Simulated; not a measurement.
# InGa2 (built on the sites of a database entry of YGa2): phonon inputs changed

Aim: a phonon run on InGa2 (built on the sites of a database entry of YGa2) at the usual settings, then tests of other inputs against it.

Method: DFT PBEsol, scalar-relativistic, plane waves, PAW.

The structure was built from a prototype and need not be the compound's stable phase.

### Step 1. The structure

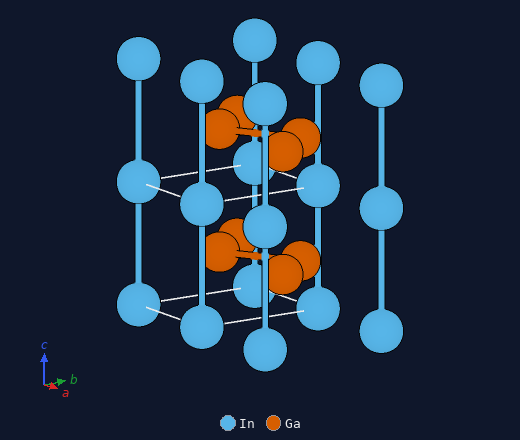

The starting structure, seen slightly off an axis (indium blue, gallium orange). 2×1×2 cells are drawn. Some periodic images of atoms are drawn too.

### Step 2. Zone-centre response

The cell comes from relaxations at this level that are not shown. The zone centre comes first: it holds the modes that light can see, as far as symmetry allows. No field response is asked, since the mesh shows no gap.

The input, input.yaml:

```yaml
crystal:
  lattice:
    - [4.7225845166, 0.0, 0.0]
    - [-2.3612922583, 4.0898781629, 0.0]
    - [0.0, 0.0, 3.2159696864]
  atoms:
    - { symbol: In, position: [0.0, 0.0, 0.0] }
    - { symbol: Ga, position: [0.3333333333, 0.6666666667, 0.5] }
    - { symbol: Ga, position: [0.6666666667, 0.3333333333, 0.5] }
kpoints:
  mp_grid: { grid: [12, 12, 12] }
hamiltonian:
  xc: pbesol
scf:
  occupations: { method: methfessel_paxton, width: 0.2 }
output:
  eigenvalues: true
phonons:
  method: dfpt
```

Launch:

```console
dft run input.yaml --threads 8 --pin off --max-ram 14336MiB --backend cpu --events-out ev --progress --plain --runs-dir out
```

Numbers of over 12 decimals in the logs are rounded to 6 here.

What it wrote:

```text
zone centre: on kpoints.mp_grid the ground state, and the responses unless they are solved on pairs of k-points, stand on 301 of the mesh's 1728 k-points, reduced under 4 symmetry operations, with k and −k counted as one. Each operation leaves every solved displacement unchanged or reverses it
Engine: dft, x86_64-unknown-linux-gnu
Pseudopotentials: kind: paw
Pseudopotential: In, paw, valence charge 13, recommended cutoff 420 eV (normal), In.paw
Pseudopotential: Ga, paw, valence charge 13, recommended cutoff 420 eV (normal), Ga.paw
Functional definition: PBEsol
  exchange = pbesol_x
  correlation = pbesol_c
Crystal: 3 atoms, lattice volume = 62.116 Å³
Basis set: ecut = 420 eV, 1217 PW (Γ), exchange–correlation on 64×64×48 points (8 copies of the dense FFT grid, shifted against one another)
Bands: 24, of which v1, the nominal top of the filled ones, is band 20 counted from 1 (19 counted from 0)
Symmetry: 24 space group operations
k-points: 301 of 1728 (irreducible under 4 space group operations, time reversal used)
Non-local potential: In, projectors of the file, l = 0: 2, l = 1: 2, l = 2: 2, l = 3: 2
Non-local potential: Ga, projectors of the file, l = 0: 2, l = 1: 2, l = 2: 3, l = 3: 1
PAW form: soft (Blöchl's): semilocal exchange-correlation on the pseudo side does not see the compensation charge
PAW frozen core: In, regenerated for the run's functional, and the local potential with it (the file was generated under x = pbe(κ = 0.804, μ = 0.219515), c = pbe(β = 0.066725))
PAW frozen core: Ga, regenerated for the run's functional, and the local potential with it (the file was generated under x = pbe(κ = 0.804, μ = 0.219515), c = pbe(β = 0.066725))
PAW one-centre angular grid: In, 590 points (default); XC on 64 Gauss nodes
PAW one-centre angular grid: Ga, 590 points (default); XC on 64 Gauss nodes
Initial density: superposition of atomic densities (neutral atoms: chi_scale 0, normalization atom), corrected by the library's trained network
Initial wavefunctions: pseudopotential atomic-orbital guess
Functional: x = pbesol(κ = 0.804, μ = 0.123457), c = pbesol(β = 0.046)
SCF iter   1: F=—  HF=-13011.651307 eV  |F-HF|=—  |Δ(HF+E_count)|=         —  Δρ=2.42e-3  dr2=3.71e-3  ethr=1.77e-3  ⟨swp⟩=5.2  Hψ=28303  notcnv=0
preconditioner: auto → Kerker (q_TF=auto, 2.525 Å⁻¹)  [metal: Δε(μ)=0.024 eV  Ē_g=15.566 eV  σ=0.200 eV  W_gap=0.10  n_scr=20 (ndim 8)  ℏωp=29.4 eV  f_vac=0.000  D(μ)=1.03/eV (n_scr^D=6)]
SCF iter   2: F=—  HF=-13011.647993 eV  |F-HF|=—  |Δ(HF+E_count)|=   3.31e-3  S|Δr|=    0.00e0  Δρ=1.27e-3  dr2=1.31e-3  ethr=9.51e-6  ⟨swp⟩=2.6  Hψ=15718  notcnv=0
SCF iter   3: F=—  HF=-13011.647615 eV  |F-HF|=—  |Δ(HF+E_count)|=   3.78e-4  S|Δr|=    0.00e0  Δρ=5.28e-4  dr2=3.29e-4  ethr=3.36e-6  ⟨swp⟩=2.3  Hψ=10267  notcnv=0
SCF iter   4: F=—  HF=-13011.647536 eV  |F-HF|=—  |Δ(HF+E_count)|=   7.90e-5  S|Δr|=    0.00e0  Δρ=2.35e-4  dr2=6.56e-5  ethr=8.45e-7  ⟨swp⟩=2.6  Hψ=13138  notcnv=0
SCF iter   5: F=—  HF=-13011.647519 eV  |F-HF|=—  |Δ(HF+E_count)|=   1.71e-5  S|Δr|=    0.00e0  Δρ=7.73e-5  dr2=3.06e-6  ethr=1.68e-7  ⟨swp⟩=2.0  Hψ=12987  notcnv=0
SCF iter   6: F=—  HF=-13011.647519 eV  |F-HF|=—  |Δ(HF+E_count)|=   2.31e-7  S|Δr|=    0.00e0  Δρ=4.76e-5  dr2=9.46e-7  ethr=7.84e-9  ⟨swp⟩=2.0  Hψ=13057  notcnv=0
SCF iter   7: F=—  HF=-13011.647519 eV  |F-HF|=—  |Δ(HF+E_count)|=   4.79e-7  S|Δr|=    0.00e0  Δρ=5.84e-6  dr2=2.80e-8  ethr=2.43e-9  ⟨swp⟩=2.0  Hψ=12465  notcnv=0
SCF iter   8: F=—  HF=-13011.647519 eV  |F-HF|=—  |Δ(HF+E_count)|=   1.21e-8  S|Δr|=    0.00e0  Δρ=3.19e-6  dr2=3.61e-9  ethr=7.19e-11  ⟨swp⟩=2.0  Hψ=13038  notcnv=0
SCF iter   9: F=—  HF=-13011.647519 eV  |F-HF|=—  |Δ(HF+E_count)|=   1.25e-9  S|Δr|=    0.00e0  Δρ=1.07e-6  dr2=4.11e-10  ethr=9.26e-12  ⟨swp⟩=2.4  Hψ=10867  notcnv=0
SCF iter  10: F=-13011.647519 eV  HF=-13011.647519 eV  |F-HF|=1.82e-12  |Δ(HF+E_count)|=  2.15e-10  S|Δr|=    0.00e0  Δρ=8.21e-8  dr2=3.45e-12  ethr=1.00e-12  ⟨swp⟩=5.5  Hψ=40554  notcnv=0
SCF 1 converged in 10 iterations: F = -13011.647519 eV  dr2 = 3.45e-12
  greatest PAW one-centre occupation: 0.994 electrons in one spin orbital (limit 2), on the Ga atom at site 2 (counted from 0), in its partial waves of l = 2
DFPT response loops at Γ: preconditioner auto → Kerker (q_TF=auto, 2.525 Å⁻¹) (partly filled bands, converged f_vac=0.000); β = 1.00, the filter's whole step (`scf.mixing.beta` (0.50) is not read by the response loops under this deck's `scf.mixing.preconditioner`; to damp them name `kerker` or `kerker_dos`, under which they read `scf.mixing.beta`, and type it under 1.00, their step now; both keys bind the ground state too); Broyden in place of MSR1
SCF converged after 10 iterations
Stability not checked: this state was not tested for a lower state beside it, because cold or Methfessel-Paxton smearing, or corrected tetrahedra, fill the levels in a way that the test cannot read (fill_not_monotonic; see scf.lower_state_search)
Free energy (F): -13011.647519 eV
Harris-Foulkes:  -13011.647519 eV  (|F-HF|=1.82e-12)
Internal energy: -13011.648111 eV  (E = F + TS)
E sigma→0 (E₀):  -13011.647667 eV
Entropy (-TS):   0.000593 eV (0.198 meV/atom)
Fermi energy:    10.174176 eV
--- Per-component energies (eV) ---
  E_band       = -83.523984
  E_kinetic    = 472.238786
  E_local      = -4660.172544  (includes V_loc(G=0)·N_el)
  E_nonlocal   = 1213.741957
  E_hartree    = 2108.642642
  E_xc         = -352.461306
  E_vxc        = -217.948419  (∫ρ·V_xc dr)
  E_paw        = -7973.124029  (= ΣΔE_a)
  E_vpaw       = -1108.668965  (= ΣTr[D̂ρ^β])
  E_aug_tail   = -0.000165  (compensation charges beyond the density's cutoff)
  E_ewald      = -3822.475311
  E_core_change = 1.961858  (= ΣΔE_core)
  E_smearing   = 0.000593  (= −TS)
  E_closure    = -0.000000  (closes the sum)
  Σ components = -13011.647519   (vs F -13011.647519, Δ=0.00e0)
--- Band table (eV; the first three rows and the last of 301) ---
  k-point 0: bands = [... 16 lower, 7.9280, 8.6183, 9.2434, 9.2434, 9.4816, 9.4816, 13.5377, 17.1834]
  k-point 1: bands = [... 16 lower, 8.0194, 8.6415, 9.3228, 9.3228, 9.6044, 9.6044, 12.4891, 18.4642]
  k-point 2: bands = [... 16 lower, 8.2943, 8.5727, 9.5544, 9.5544, 9.9688, 9.9688, 10.9415, 17.7347]
  k-point 300: bands = [... 16 lower, 6.0438, 6.1769, 7.2817, 8.2499, 8.7592, 13.1970, 14.1267, 14.9323]
--- Phonons (Γ-DFPT): 4 representative perturbations + reference, on 301 of 1728 k-points (Σ response iterations 13) ---
  k mesh reduced under 4 symmetry operations, with k and −k counted as one. Each operation leaves every solved displacement unchanged or reverses it
  ASR residual: 6.301e-5 → 0.000e0 eV/Å²; symmetrization residual: 4.754e-6 eV/Å²
  ASR residual per site (eV/Å²): 6.30e-5 1.28e-5 1.28e-5
  Γ frequencies (cm⁻¹): 0.00 0.00 0.00 18.77 66.62 102.55 102.55 148.00 148.00
  non-analytic LO–TO correction: not included (Born effective charges unavailable; polar crystals: no LO–TO splitting at Γ)
```

The job ended after 35 s (8 threads of AMD EPYC 7R13 (Zen 3), shared host; peak memory 1.8 GiB).

Numbers from this step:

```
volume per atom                                         : 20.71 Å³
gap on the k-mesh                                       : 0 eV
sum-rule residual before enforcement                    : 6.30e-5 eV/Å²
point group                                             : 6/mmm
highest optical mode at the zone centre (no LO-TO term) : 148 cm⁻¹
lowest optical zone-centre mode                         : 18.77 cm⁻¹
```

Patterns of degenerate modes are one choice out of their space. The modes at Γ (shares of kinetic energy by element, %):

```csv
mode,frequency (cm⁻¹),symmetry,In %,Ga %
1,0.0,acoustic,45,55
2,0.0,acoustic,45,55
3,0.0,acoustic,45,55
4,18.8,B1g,0,100
5,66.6,A2u,55,45
6,102.5,E1u,55,45
7,102.5,E1u,55,45
8,148.0,E2g,0,100
9,148.0,E2g,0,100
```

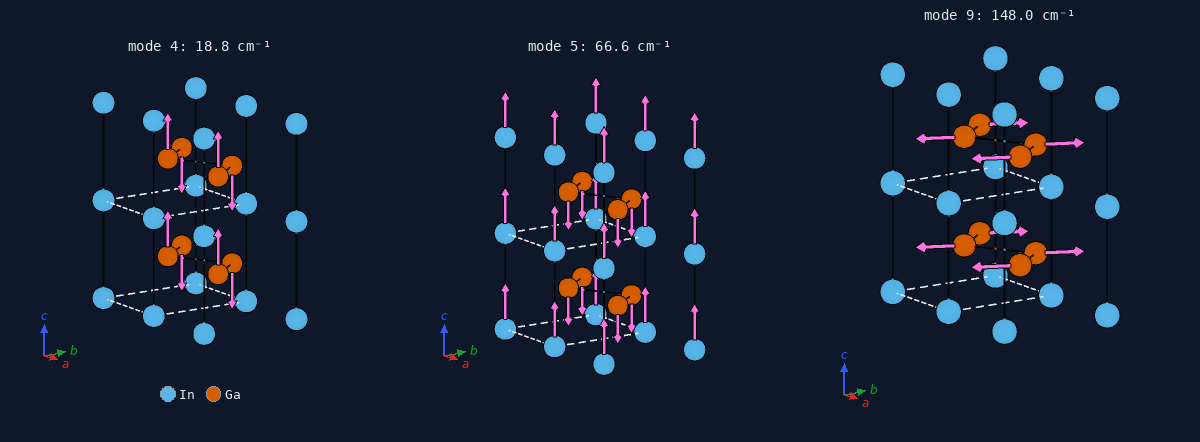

Displacement patterns of modes 4, 5 and 9 at Γ; arrows are exaggerated. 2×1×2 cells are drawn. Some periodic images of atoms are drawn too.

Before it was imposed, the acoustic sum rule was missed by 6.3e-5 eV/Å². Small misses are needed for a sound result but don't prove that mesh and cutoff are converged. The lowest optical mode is real, 18.8 cm⁻¹.

### Step 3. The dispersion

Stability and thermal properties need the whole zone. Linear response on a 3×3×4 q mesh gives force constants as far as a supercell of that size would.

Changes to input.yaml since step 2:

```diff
@@ -19 +19,9 @@
   method: dfpt
+  qmesh: [3, 3, 4]
+  temperatures: { t_max: 1000, t_step: 50 }
+  qpath:
+    path:
+      - [[0.0, 0.0, 0.0], [0.5, 0.0, 0.0], [0.33333333, 0.33333333, 0.0], [0.0, 0.0, 0.0], [0.0, 0.0, 0.5], [0.5, 0.0, 0.5], [0.33333333, 0.33333333, 0.5], [0.0, 0.0, 0.5]]
+      - [[0.5, 0.0, 0.5], [0.5, 0.0, 0.0]]
+      - [[0.33333333, 0.33333333, 0.5], [0.33333333, 0.33333333, 0.0]]
+    npoints: 10
```

What it wrote:

```text
[...]
Crystal: 3 atoms, lattice volume = 62.116 Å³
Basis set: ecut = 420 eV, 1217 PW (Γ), exchange–correlation on 64×64×48 points (8 copies of the dense FFT grid, shifted against one another)
Bands: 24, of which v1, the nominal top of the filled ones, is band 20 counted from 1 (19 counted from 0)
Symmetry: 24 space group operations
k-points: 133 of 1728
[...]
SCF iter   1: F=—  HF=-13011.651312 eV  |F-HF|=—  |Δ(HF+E_count)|=         —  Δρ=2.42e-3  dr2=3.71e-3  ethr=1.77e-3  ⟨swp⟩=5.2  Hψ=12520  notcnv=0
[...]
SCF iter  10: F=-13011.647519 eV  HF=-13011.647519 eV  |F-HF|=9.09e-12  |Δ(HF+E_count)|=  2.20e-10  S|Δr|=    0.00e0  Δρ=8.19e-8  dr2=3.45e-12  ethr=1.00e-12  ⟨swp⟩=5.4  Hψ=17830  notcnv=0
SCF 1 converged in 10 iterations: F = -13011.647519 eV  dr2 = 3.45e-12
[...]
phonons: the bands overlap, so this run is a metal and interpolates without the dipole-dipole term. If the crystal is really an insulator or semiconductor, its LO-TO splitting is missing
NSCF: frozen V_eff on 133 k-points
[...]
DFPT response loops at q = (0, 0, 0) (fractional): preconditioner auto → Kerker (q_TF=auto, 2.525 Å⁻¹) (partly filled bands, converged f_vac=0.000); β = 1.00, the filter's whole step (`scf.mixing.beta` (0.50) is not read by the response loops under this deck's `scf.mixing.preconditioner`; to damp them name `kerker` or `kerker_dos`, under which they read `scf.mixing.beta`, and type it under 1.00, their step now; both keys bind the ground state too); Broyden in place of MSR1
[...]
SCF converged after 10 iterations
[...]
Free energy (F): -13011.647519 eV
[...]
Internal energy: -13011.648111 eV  (E = F + TS)
E sigma→0 (E₀):  -13011.647667 eV
Entropy (-TS):   0.000593 eV (0.198 meV/atom)
Fermi energy:    10.174176 eV
[...]
--- Band table (eV; the first three rows and the last of 133) ---
  k-point 0: bands = [... 16 lower, 7.9280, 8.6183, 9.2434, 9.2434, 9.4816, 9.4816, 13.5377, 17.1834]
  k-point 1: bands = [... 16 lower, 8.0194, 8.6415, 9.3228, 9.3228, 9.6044, 9.6044, 12.4891, 18.4642]
  k-point 2: bands = [... 16 lower, 8.2943, 8.5727, 9.5544, 9.5544, 9.9688, 9.9688, 10.9415, 17.7347]
  k-point 132: bands = [... 16 lower, 5.3024, 6.5165, 7.0156, 7.7329, 7.7329, 14.2770, 15.2716, 15.2716]
--- Phonons (Γ-DFPT): 4 representative perturbations + reference (Σ response iterations 13) ---
  ASR residual: 6.302e-5 → 0.000e0 eV/Å²; symmetrization residual: 2.678e-6 eV/Å²
  ASR residual per site (eV/Å²): 6.30e-5 1.27e-5 1.27e-5
  Γ frequencies (cm⁻¹): 0.00 0.00 0.00 18.77 66.62 102.55 102.55 148.00 148.00
--- Phonons (arbitrary-q DFPT): 9 irreducible q on the 3×3×4 mesh ---
  q = [0.0000, 0.0000, 0.0000] (star 1, of the zone-centre solve; hermiticity 1.57e-6, symmetrization 1.42e-11): -0.00 0.00 0.00 18.77 66.62 102.55 102.55 148.00 148.00
  q = [0.0000, 0.0000, 0.2500] (star 2, 4 solved perturbations in 1488 linear systems a pass and spin channel, the states on 516 of 1728 k-point pairs; hermiticity 1.11e-6, symmetrization 7.51e-12): 3.87 28.33 28.33 58.07 87.56 87.56 94.78 142.67 142.67
[...]
q = [0.0000, 0.3333, 0.0000] (star 6, 6 solved perturbations on 546 of 1728 k-point pairs; hermiticity 2.34e-6, symmetrization 1.29e-8): 11.24 26.91 31.60 58.47 64.31 70.76 78.07 135.86 163.41
[...]
sum rule: each row above includes the acoustic sum rule's correction from the zone centre's row sums; it moved no ω² by more than (0.39 cm⁻¹)²
  mesh force constants: q→R imaginary residual 1.14e-16; ASR residual 6.302e-5 → 0.000e0 eV/Å²; symmetrization residual 5.329e-15 eV/Å²
  interpolated dispersion: 93 rows × 9 modes
  density of states and harmonic sums: on the 15×15×20 q-mesh, interpolated from the force constants of a 3×3×4 supercell (no non-analytic term)
  largest difference from the sums on the solved wave vectors: F 1.03e-1 eV, S 1.29e-4 and C_V 2.58e-5 eV/K
  zero-point energy: 0.041845 eV/cell   skipped modes (ω ≤ 0): 175, of them read as no rigid motion or as one in doubt: 172 (6.164e-1 modes/cell left out, lowest -42.43 cm⁻¹)   left out of the sums: 6.86e-2 of the cell's modes: C_V's classical limit lies that fraction below 3 k_B per atom; for a crystal, a wire or a layer, F and S can be off by more, and a phonons.interpolated_qmesh denser along its periods is the remedy for the sampling
```

Elapsed: 8.6 min, on 8 threads; peak memory 3.7 GiB; 63 min of CPU time.

This step gave:

- lowest frequency on the path: -42.47 cm⁻¹
- highest frequency on the path or at a solved wavevector: 171.7 cm⁻¹
- lowest mode on the q mesh (acoustic modes at Γ apart): -38.91 cm⁻¹

Frequencies (cm⁻¹) solved at each irreducible wavevector; negative means imaginary. Frequencies by wavevector, by row:

```csv
q in reciprocal lattice units,star,mode 1,mode 2,mode 3,mode 4,mode 5,mode 6,mode 7,mode 8,mode 9
0 0 0,1,0,0,0,18.8,66.6,102.5,102.5,148,148
0 0 0.25,2,3.9,28.3,28.3,58.1,87.6,87.6,94.8,142.7,142.7
0 0 -0.5,1,14.1,55.9,55.9,60.1,60.1,77.2,120,142.5,142.5
0 0.3333 0,6,11.2,26.9,31.6,58.5,64.3,70.8,78.1,135.9,163.4
0 0.3333 0.25,12,-4.4,28.2,35.2,64.6,68.7,84.8,97.5,138.8,154.3
0 0.3333 -0.5,6,-32,31.9,52.4,60.7,61.9,98.5,112.2,145.7,146.9
0.3333 0.3333 0,2,25.8,43.1,43.1,47.1,47.1,48.9,125.4,125.4,159.5
0.3333 0.3333 0.25,4,-10.5,-10.5,41.2,66.1,66.1,82.3,118.5,118.5,158.5
0.3333 0.3333 -0.5,2,-38.9,-38.9,45.8,86.6,86.6,99.9,107.1,107.1,171.7
```

Symmetry leaves 9 wavevectors to solve. The lowest mode among them, the acoustic zeros apart, lies at q = (0.333, 0.333, -0.5) and is imaginary, 38.9i cm⁻¹, so the energy falls along it. Between them the interpolated path dips to 42i cm⁻¹.

(Continued in part 2 of 2.)

[Logs are printed without paths, hosts, clocks, repeated set-up lines and the standing remarks that a program may print on its own settings, such as how far it seeks lower states.]

[Hosts, paths, dates, database ids (printed as entryN), source tags and the programs' standing remarks are cut or masked in the printed files.]
